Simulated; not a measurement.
# What other settings do to the phonons of TaSb (built on the sites of a database entry of TaN)

Aim: a phonon run on TaSb (built on the sites of a database entry of TaN) at the usual settings, then tests of other inputs against it.

Method: DFT LDA, scalar-relativistic, plane waves, norm-conserving pseudopotentials.

The structure was built from a prototype and need not be the compound's stable phase.

## 1. The starting structure

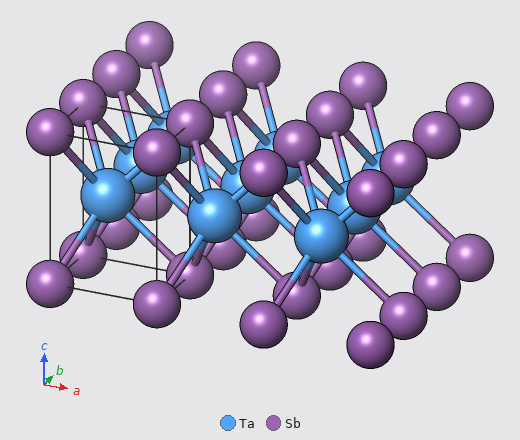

Start, viewed slightly off an axis; tantalum blue, antimony purple. 3×3×1 cells are drawn. Bonds to atoms that aren't drawn are left out. Some periodic images of atoms are drawn too.

As a file:

```cif
data_structure
_symmetry_space_group_name_H-M 'P-6m2'
_symmetry_Int_Tables_number 187
_cell_length_a 3.5226
_cell_length_b 3.5226
_cell_length_c 3.7330
_cell_angle_alpha 90.000
_cell_angle_beta 90.000
_cell_angle_gamma 120.000
_cell_volume 40.12
loop_
_atom_site_label
_atom_site_type_symbol
_atom_site_symmetry_multiplicity
_atom_site_Wyckoff_symbol
_atom_site_fract_x
_atom_site_fract_y
_atom_site_fract_z
_atom_site_occupancy
Ta1 Ta 1 d 0.33333 0.66667 0.50000 1
Sb1 Sb 1 a 0.00000 0.00000 0.00000 1
```

## 2. Zone-centre response

The cell comes from relaxations at this level that are not shown. The zone centre comes first: it holds the modes that light can see, as far as symmetry allows. No field response is asked, since the mesh shows no gap.

Input file input.yaml:

```yaml
crystal:
  lattice:
    - [3.5226379344, 0.0, 0.0]
    - [-1.7613189672, 3.0506939396, 0.0]
    - [0.0, 0.0, 3.7330307281]
  atoms:
    - { symbol: Ta, position: [0.3333333333, 0.6666666667, 0.5] }
    - { symbol: Sb, position: [0.0, 0.0, 0.0] }
kpoints:
  mp_grid: { grid: [12, 12, 10] }
hamiltonian:
  xc: lda
  pseudopotentials: { kind: nc }
scf:
  occupations: { method: methfessel_paxton, width: 0.15 }
output:
  eigenvalues: true
phonons:
  method: dfpt
```

The run is started by

```console
$ dft run input.yaml --threads 4 --pin off --max-ram 7168MiB --backend cpu --events-out ev --progress --plain --runs-dir out
```

Numbers of over 12 decimals in the logs are rounded to 6 here.

The program printed:

```text
zone centre: on kpoints.mp_grid the ground state, and the responses unless they are solved on pairs of k-points, stand on 258 of the mesh's 1440 k-points, reduced under 4 symmetry operations, with k and −k counted as one. Each operation leaves every solved displacement unchanged or reverses it
Engine: dft, aarch64-unknown-linux-gnu
Pseudopotentials: kind: nc
Pseudopotential: Ta, nc, valence charge 13, recommended cutoff 789.130201 eV (normal), Ta.nc.paw (PseudoDojo's, or run here from an input of PseudoDojo's: the run reads no file of this project's for it)
Pseudopotential: Sb, nc, valence charge 15, recommended cutoff 1142.878222 eV (normal), Sb.nc.paw (PseudoDojo's, or run here from an input of PseudoDojo's: the run reads no file of this project's for it)
Functional definition: SPW92
  exchange = slater_x
  correlation = pw_c
Crystal: 2 atoms, lattice volume = 40.117 Å³
Basis set: ecut = 1142.878222 eV, 3513 PW (Γ), exchange–correlation on 80×80×90 points (8 copies of the dense FFT grid, shifted against one another)
Bands: 18, of which v1, the nominal top of the filled ones, is band 14 counted from 1 (13 counted from 0)
Symmetry: 12 space group operations
k-points: 258 of 1440 (irreducible under 4 space group operations, time reversal used)
Non-local potential: Ta, projectors of the file, l = 0: 2, l = 1: 2, l = 2: 2, l = 3: 2
Non-local potential: Sb, projectors of the file, l = 0: 2, l = 1: 2, l = 2: 2
Initial density: superposition of atomic densities (chi_scale 0.1, normalization cell, long waves kept (reshape's long-wave potential 0.00 eV rms))
Initial wavefunctions: pseudopotential atomic-orbital guess
Functional: x = slater, c = lda
SCF iter   1: F=—  HF=-4241.810844 eV  |F-HF|=—  |Δ(HF+E_count)|=         —  Δρ=4.23e-2  dr2=1.20e0  ethr=3.10e-3  ⟨swp⟩=6.0  Hψ=24236  notcnv=0
preconditioner: auto → none  [metal: Δε(μ)=0.037 eV  Ē_g=7.075 eV  σ=0.150 eV  W_gap=0.21  n_scr=8 (ndim 8)  ℏωp=18.5 eV  f_vac=0.000  D(μ)=0.53/eV (n_scr^D=0)  sad-step TF]
SCF iter   2: F=—  HF=-4241.516202 eV  |F-HF|=—  |Δ(HF+E_count)|=   2.95e-1  S|Δr|=    0.00e0  Δρ=2.33e-2  dr2=3.51e-1  ethr=3.10e-3  ⟨swp⟩=2.0  Hψ=7493  notcnv=0
SCF iter   3: F=—  HF=-4241.400942 eV  |F-HF|=—  |Δ(HF+E_count)|=   1.15e-1  S|Δr|=    0.00e0  Δρ=7.19e-3  dr2=2.84e-2  ethr=1.25e-3  ⟨swp⟩=2.0  Hψ=8257  notcnv=0
SCF iter   4: F=—  HF=-4241.392545 eV  |F-HF|=—  |Δ(HF+E_count)|=   8.40e-3  S|Δr|=    0.00e0  Δρ=1.73e-3  dr2=8.92e-4  ethr=1.01e-4  ⟨swp⟩=2.0  Hψ=8844  notcnv=0
SCF iter   5: F=—  HF=-4241.392326 eV  |F-HF|=—  |Δ(HF+E_count)|=   2.19e-4  S|Δr|=    0.00e0  Δρ=2.74e-4  dr2=1.67e-5  ethr=3.19e-6  ⟨swp⟩=2.4  Hψ=7086  notcnv=0
SCF iter   6: F=—  HF=-4241.392328 eV  |F-HF|=—  |Δ(HF+E_count)|=   1.90e-6  S|Δr|=    0.00e0  Δρ=7.71e-5  dr2=1.05e-6  ethr=5.95e-8  ⟨swp⟩=2.1  Hψ=8156  notcnv=0
SCF iter   7: F=—  HF=-4241.392363 eV  |F-HF|=—  |Δ(HF+E_count)|=   3.48e-5  S|Δr|=    0.00e0  Δρ=2.50e-5  dr2=8.98e-8  ethr=3.77e-9  ⟨swp⟩=2.8  Hψ=9069  notcnv=0
SCF iter   8: F=—  HF=-4241.392363 eV  |F-HF|=—  |Δ(HF+E_count)|=   3.88e-8  S|Δr|=    0.00e0  Δρ=5.17e-6  dr2=4.61e-9  ethr=3.21e-10  ⟨swp⟩=2.1  Hψ=6535  notcnv=0
SCF iter   9: F=—  HF=-4241.392363 eV  |F-HF|=—  |Δ(HF+E_count)|=   1.91e-9  S|Δr|=    0.00e0  Δρ=5.77e-7  dr2=5.77e-11  ethr=1.65e-11  ⟨swp⟩=2.5  Hψ=8289  notcnv=0
SCF iter  10: F=-4241.392363 eV  HF=-4241.392363 eV  |F-HF|=9.09e-13  |Δ(HF+E_count)|=  1.09e-11  S|Δr|=    0.00e0  Δρ=5.54e-8  dr2=8.97e-13  ethr=1.00e-12  ⟨swp⟩=9.0  Hψ=32543  notcnv=0
SCF 1 converged in 10 iterations: F = -4241.392363 eV  dr2 = 8.97e-13
DFPT response loops at Γ: preconditioner auto → Kerker (q_TF=auto, 2.570 Å⁻¹) (partly filled bands, converged f_vac=0.000); β = 1.00, the filter's whole step (`scf.mixing.beta` (0.50) is not read by the response loops under this deck's `scf.mixing.preconditioner`; to damp them name `kerker` or `kerker_dos`, under which they read `scf.mixing.beta`, and type it under 1.00, their step now; both keys bind the ground state too); Broyden in place of MSR1
SCF converged after 10 iterations
Stability not checked: this state was not tested for a lower state beside it, because cold or Methfessel-Paxton smearing, or corrected tetrahedra, fill the levels in a way that the test cannot read (fill_not_monotonic; see scf.lower_state_search)
Free energy (F): -4241.392363 eV
Harris-Foulkes:  -4241.392363 eV  (|F-HF|=9.09e-13)
Internal energy: -4241.392842 eV  (E = F + TS)
E sigma→0 (E₀):  -4241.392483 eV
Entropy (-TS):   0.000479 eV (0.240 meV/atom)
Fermi energy:    16.648615 eV
--- Per-component energies (eV) ---
  E_band       = -210.755998
  E_kinetic    = 1917.150160
  E_local      = -2502.678083  (includes V_loc(G=0)·N_el)
  E_nonlocal   = -396.601609
  E_hartree    = 715.020048
  E_xc         = -1010.384470
  E_vxc        = -658.666539  (∫ρ·V_xc dr)
  E_ewald      = -2963.898888
  E_smearing   = 0.000479  (= −TS)
  E_closure    = 0.000000  (closes the sum)
  Σ components = -4241.392363   (vs F -4241.392363, Δ=0.00e0)
--- Band table (eV; the first three rows and the last of 258) ---
  k-point 0: bands = [... 10 lower, 13.8923, 15.0371, 15.0371, 15.7890, 17.8370, 17.8370, 21.7495, 21.7495]
  k-point 1: bands = [... 10 lower, 13.3534, 15.1044, 15.1044, 15.9636, 17.6409, 17.6409, 21.9024, 21.9024]
  k-point 2: bands = [... 10 lower, 12.1594, 15.2918, 15.2918, 16.3795, 17.2186, 17.2186, 22.0039, 22.0039]
  k-point 257: bands = [... 10 lower, 11.8400, 11.9625, 13.8332, 15.3456, 18.3808, 19.6030, 20.2381, 20.4553]
--- Phonons (Γ-DFPT): 4 representative perturbations + reference, on 258 of 1440 k-points (Σ response iterations 12) ---
  k mesh reduced under 4 symmetry operations, with k and −k counted as one. Each operation leaves every solved displacement unchanged or reverses it
  ASR residual: 1.368e-4 → 0.000e0 eV/Å²; symmetrization residual: 3.980e-5 eV/Å²
  ASR residual per site (eV/Å²): 3.54e-5 1.37e-4
  Γ frequencies (cm⁻¹): 0.00 0.00 0.00 198.06 198.06 215.22
  non-analytic LO–TO correction: not included (Born effective charges unavailable; polar crystals: no LO–TO splitting at Γ)
```

The job ended after 92 s (4 threads of Arm Neoverse V1, shared host; peak memory 2.2 GiB).

Reading the cycles: dr2 is the Hartree energy of the density residual (eV), the measure of convergence; HF is the Harris–Foulkes estimate of the energy, which meets the free energy F at convergence.

Numbers from this step:

```yaml
volume_per_atom: 20.06 Å³
gap_on_the_k_mesh: 0 eV
sum_rule_residual_before_enforcement: 1.37e-4 eV/Å²
point_group: -6m2
highest_optical_mode_at_the_zone_centre_no_lo_to_term: 215.2 cm⁻¹
lowest_optical_zone_centre_mode: 198.1 cm⁻¹
```

Patterns of degenerate modes are one choice out of their space. Modes at Γ, with each element's share of the kinetic energy:

```
mode  frequency (cm⁻¹)  symmetry  Ta %  Sb %
   1               0.0  acoustic    60    40
   2               0.0  acoustic    60    40
   3               0.0  acoustic    60    40
   4             198.1        E'    40    60
   5             198.1        E'    40    60
   6             215.2      A2''    40    60
```

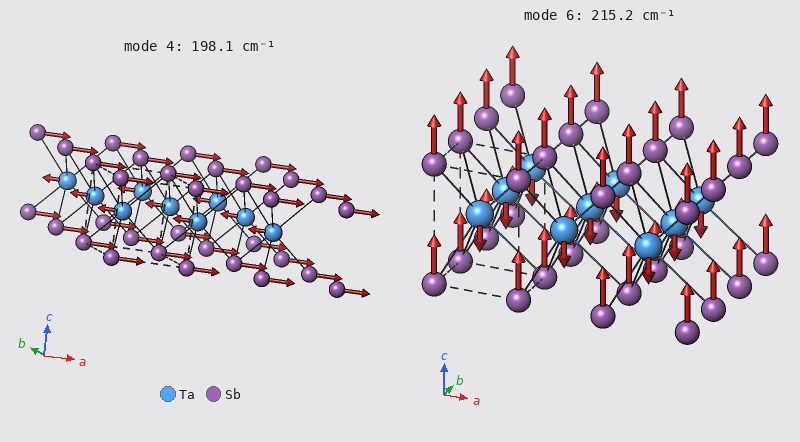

Displacement patterns of modes 4 and 6 at Γ; arrows are exaggerated. Bonds to atoms that aren't drawn are left out. 3×3×1 cells are drawn. Some periodic images of atoms are drawn too.

Before it was imposed, the acoustic sum rule was missed by 1.4e-4 eV/Å². Small misses are needed for a sound result but don't prove that mesh and cutoff are converged. The lowest optical mode is real, 198 cm⁻¹.

## 3. Phonons on a q mesh

Stability and thermal properties need the whole zone. Linear response on a 3×3×2 q mesh gives force constants as far as a supercell of that size would.

input.yaml, the sections that differ from step 2:

```yaml
phonons:
  method: dfpt
  qmesh: [3, 3, 2]
  temperatures: { t_max: 1000, t_step: 50 }
  qpath:
    path:
      - [[0.0, 0.0, 0.0], [0.5, 0.0, 0.0], [0.33333333, 0.33333333, 0.0], [0.0, 0.0, 0.0], [0.0, 0.0, 0.5], [0.5, 0.0, 0.5], [0.33333333, 0.33333333, 0.5], [0.0, 0.0, 0.5]]
      - [[0.5, 0.0, 0.5], [0.5, 0.0, 0.0]]
      - [[0.33333333, 0.33333333, 0.5], [0.33333333, 0.33333333, 0.0]]
    npoints: 10
# crystal, kpoints, hamiltonian, scf, output: as in step 2
```

The program printed:

```text
Warning: phonons: the dynamical matrix that this run interpolates holds no multipole term above the dipole-dipole one, and a site of this crystal is no centre of inversion, so its interpolated transverse optical and acoustic branches and sound speeds can stay off near Gamma, and the density of states and the thermodynamics with them. What a run solves at a wave vector of phonons.qpoints, Gamma apart, where the deck admits one, is free of this, and under fd what a larger phonons.supercell samples
[...]
Crystal: 2 atoms, lattice volume = 40.117 Å³
Basis set: ecut = 1142.878222 eV, 3513 PW (Γ), exchange–correlation on 80×80×90 points (8 copies of the dense FFT grid, shifted against one another)
Bands: 18, of which v1, the nominal top of the filled ones, is band 14 counted from 1 (13 counted from 0)
Symmetry: 12 space group operations
k-points: 114 of 1440 (time reversal used)
[...]
SCF iter   1: F=—  HF=-4241.810772 eV  |F-HF|=—  |Δ(HF+E_count)|=         —  Δρ=4.23e-2  dr2=1.20e0  ethr=3.10e-3  ⟨swp⟩=6.0  Hψ=10689  notcnv=0
[...]
SCF iter  10: F=-4241.392363 eV  HF=-4241.392363 eV  |F-HF|=0.00e0  |Δ(HF+E_count)|=  9.09e-12  S|Δr|=    0.00e0  Δρ=4.47e-8  dr2=8.22e-13  ethr=1.00e-12  ⟨swp⟩=9.0  Hψ=14163  notcnv=0
SCF 1 converged in 10 iterations: F = -4241.392363 eV  dr2 = 8.22e-13
[...]
iter 1 solved again at ethr=2.17e-8 eV; its pass at ethr=3.10e-3 eV (dr2=6.07e-6 eV) is discarded
SCF iter   1: F=—  HF=-4241.392324 eV  |F-HF|=—  |Δ(HF+E_count)|=         —  Δρ=3.15e-7  dr2=2.70e-11  ethr=2.17e-8  ⟨swp⟩=5.6  Hψ=20970  notcnv=0
eigensolver tolerance schedule: the retry pair's looser diagonalisation over-reported the residual by 224763.31 of it (diagonalisation noise at an unbounded share of the residual, at the tolerance the schedule requests for it); recorded, not acted on — ethr = c·dr2/N_el stays at c = 1.0e-1
[...]
SCF iter   2: F=—  HF=-4241.392363 eV  |F-HF|=—  |Δ(HF+E_count)|=   3.90e-5  S|Δr|=    0.00e0  Δρ=2.52e-7  dr2=3.55e-11  ethr=1.00e-12  ⟨swp⟩=4.8  Hψ=7267  notcnv=0
SCF iter   3: F=-4241.392363 eV  HF=-4241.392363 eV  |F-HF|=3.64e-12  |Δ(HF+E_count)|=  9.09e-12  S|Δr|=    0.00e0  Δρ=1.27e-7  dr2=4.55e-12  ethr=1.00e-12  ⟨swp⟩=4.4  Hψ=7775  notcnv=0
SCF 2 converged in 3 iterations: F = -4241.392363 eV  dr2 = 4.55e-12
phonons: the bands overlap, so this run is a metal and interpolates without the dipole-dipole term. If the crystal is really an insulator or semiconductor, its LO-TO splitting is missing
NSCF: frozen V_eff on 114 k-points
WARN: eigensolver did not converge in 8 slots of this pass, the one above among them; of largest residual over every band (k=59): 1 band(s) unlocked (lowest unlocked band 17, counted from 0; max residual 4.06e-3 eV among the unlocked bands, 4.06e-3 eV over every band); of lowest unlocked band (k=0): band 17
[...]
DFPT response loops at q = (0, 0, 0) (fractional): preconditioner auto → Kerker (q_TF=auto, 2.570 Å⁻¹) (partly filled bands, converged f_vac=0.000); β = 1.00, the filter's whole step (`scf.mixing.beta` (0.50) is not read by the response loops under this deck's `scf.mixing.preconditioner`; to damp them name `kerker` or `kerker_dos`, under which they read `scf.mixing.beta`, and type it under 1.00, their step now; both keys bind the ground state too); Broyden in place of MSR1
[...]
SCF converged after 10 iterations
[...]
Free energy (F): -4241.392363 eV
[...]
Internal energy: -4241.392842 eV  (E = F + TS)
E sigma→0 (E₀):  -4241.392483 eV
Entropy (-TS):   0.000479 eV (0.240 meV/atom)
Fermi energy:    16.648615 eV
[...]
--- Band table (eV; the first three rows and the last of 114) ---
  k-point 0: bands = [... 10 lower, 13.8923, 15.0371, 15.0371, 15.7890, 17.8370, 17.8370, 21.7495, 21.7495]
  k-point 1: bands = [... 10 lower, 13.3534, 15.1044, 15.1044, 15.9636, 17.6409, 17.6409, 21.9024, 21.9024]
  k-point 2: bands = [... 10 lower, 12.1594, 15.2918, 15.2918, 16.3795, 17.2186, 17.2186, 22.0039, 22.0039]
  k-point 113: bands = [... 10 lower, 11.3990, 12.2267, 13.6316, 15.8720, 18.1964, 18.8677, 20.5948, 21.3149]
--- Phonons (Γ-DFPT): 4 representative perturbations + reference (Σ response iterations 8) ---
  ASR residual: 1.108e-4 → 0.000e0 eV/Å²; symmetrization residual: 3.508e-6 eV/Å²
  ASR residual per site (eV/Å²): 1.79e-5 1.11e-4
  Γ frequencies (cm⁻¹): 0.00 0.00 0.00 198.06 198.06 215.22
--- Phonons (arbitrary-q DFPT): 6 irreducible q on the 3×3×2 mesh ---
  q = [0.0000, 0.0000, 0.0000] (star 1, of the zone-centre solve; hermiticity 5.66e-7, symmetrization 1.86e-14): -0.00 -0.00 -0.00 198.06 198.06 215.22
  q = [0.0000, 0.0000, -0.5000] (star 1, 4 solved perturbations in 744 linear systems a pass and spin channel, the states on 258 of 1440 k-point pairs; hermiticity 2.48e-12, symmetrization 1.26e-12, the responses' own estimated error 5.0e-4 eV/Å²): 136.46 136.46 144.15 144.15 161.39 200.06
  q = [0.0000, 0.3333, 0.0000] (star 6, 6 solved perturbations on 468 of 1440 k-point pairs; hermiticity 7.75e-7, symmetrization 2.02e-9, the responses' own estimated error 5.1e-4 eV/Å²): 56.51 116.49 118.77 192.10 197.36 206.93
[...]
sum rule: each row above includes the acoustic sum rule's correction from the zone centre's row sums; it moved no ω² by more than (0.50 cm⁻¹)²
  mesh force constants: q→R imaginary residual 0.00e0; ASR residual 1.108e-4 → 0.000e0 eV/Å²; symmetrization residual 1.243e-14 eV/Å²
  interpolated dispersion: 93 rows × 6 modes
  density of states and harmonic sums: on the 21×21×18 q-mesh, interpolated from the force constants of a 3×3×2 supercell (no non-analytic term)
  largest difference from the sums on the solved wave vectors: F 3.77e-2 eV, S 5.21e-5 and C_V 1.43e-5 eV/K
  zero-point energy: 0.055918 eV/cell   skipped modes (ω ≤ 0): 3   left out of the sums: 6.30e-5 of the cell's modes: C_V's classical limit lies that fraction below 3 k_B per atom; for a crystal, a wire or a layer, F and S can be off by more, and a phonons.interpolated_qmesh denser along its periods is the remedy for the sampling
```

Elapsed: 8.7 min, on 4 threads; peak memory 2.7 GiB; 33 min of CPU time.

This step gave:

```yaml
sum_rule_residual_before_enforcement: 1.11e-4 eV/Å²
lowest_frequency_on_the_path: 0 cm⁻¹
highest_frequency_on_the_path_or_at_a_solved_wavevector: 226.1 cm⁻¹
mean_frequency: 150.3 cm⁻¹
debye_temperature_second_moment: 297 K
logarithmic_mean_frequency: 138.9 cm⁻¹
lowest_mode_on_the_q_mesh_acoustic_modes_at_gamma_apart: 56.51 cm⁻¹
zero_point_energy_per_atom: 27.96 meV
heat_capacity_at_300_k: 23.77 J/(mol atoms K)
vibrational_entropy_at_300_k: 35.67 J/(mol atoms K)
```

Frequencies (cm⁻¹) solved at each irreducible wavevector; negative means imaginary. Frequencies by wavevector, by row:

```
q in reciprocal lattice units  star  mode 1  mode 2  mode 3  mode 4  mode 5  mode 6
                        0 0 0     1       0       0       0   198.1   198.1   215.2
                     0 0 -0.5     1   136.5   136.5   144.2   144.2   161.4   200.1
                   0 0.3333 0     6    56.5   116.5   118.8   192.1   197.4   206.9
                0 0.3333 -0.5     6    79.7   104.8   140.6   158.4     214   219.9
              0.3333 0.3333 0     2    86.9   133.2   164.1   184.2     186   204.7
           0.3333 0.3333 -0.5     2    71.6    82.2   128.3     184   221.8   222.4
```

Symmetry leaves 6 wavevectors to solve. The lowest mode among them, the acoustic zeros apart, lies at q = (0, 0.333, 0) and is real, 56.5 cm⁻¹.

## 4. Test: finite displacements in a 5×5×3 supercell

The change under test: finite displacements in a 5×5×3 supercell. Against the base run the input also has a cap on SCF iterations.

Edit input.yaml of step 3 so:

```diff
@@ -15,2 +15,3 @@
   occupations: { method: methfessel_paxton, width: 0.15 }
+  max_iter: 90
 output:
@@ -18,4 +19,4 @@
 phonons:
-  method: dfpt
-  qmesh: [3, 3, 2]
+  method: fd
+  supercell: [5, 5, 3]
   temperatures: { t_max: 1000, t_step: 50 }
```

The program printed:

```text
Error: 3 input errors — fix all and re-run
  1. invalid value for `phonons.supercell`: axis 0: the count 5 must divide kpoints.mp_grid.grid dimension 12 — the displaced supercells solve the k-mesh folded onto them, whose points must be the deck's own; the next dimension that the batch's repeats divide is 15
  2. invalid value for `phonons.supercell`: axis 1: the count 5 must divide kpoints.mp_grid.grid dimension 12 — the displaced supercells solve the k-mesh folded onto them, whose points must be the deck's own; the next dimension that the batch's repeats divide is 15
  3. invalid value for `phonons.supercell`: axis 2: the count 3 must divide kpoints.mp_grid.grid dimension 10 — the displaced supercells solve the k-mesh folded onto them, whose points must be the deck's own; the next dimension that the batch's repeats divide is 12
```

Run time: 0.01 s. Hardware: 4 threads; peak memory 0.15 GiB.

The program refused the input before any cycle.

The program's message: “Error: 3 input errors — fix all and re-run
  1. invalid value for `phonons.supercell`: axis 0: the count 5 must divide kpoints.mp_grid.grid dimension 12 — the displaced supercells solve the k-mesh fol …”

The fault put into the input: a supercell that doesn't divide the k mesh.

(Continued in part 2 of 2.)

[Logs are printed without paths, hosts, clocks, repeated set-up lines and the standing remarks that a program may print on its own settings, such as how far it seeks lower states.]

[Hosts, paths, dates, database ids (printed as entryN), source tags and the programs' standing remarks are cut or masked in the printed files.]
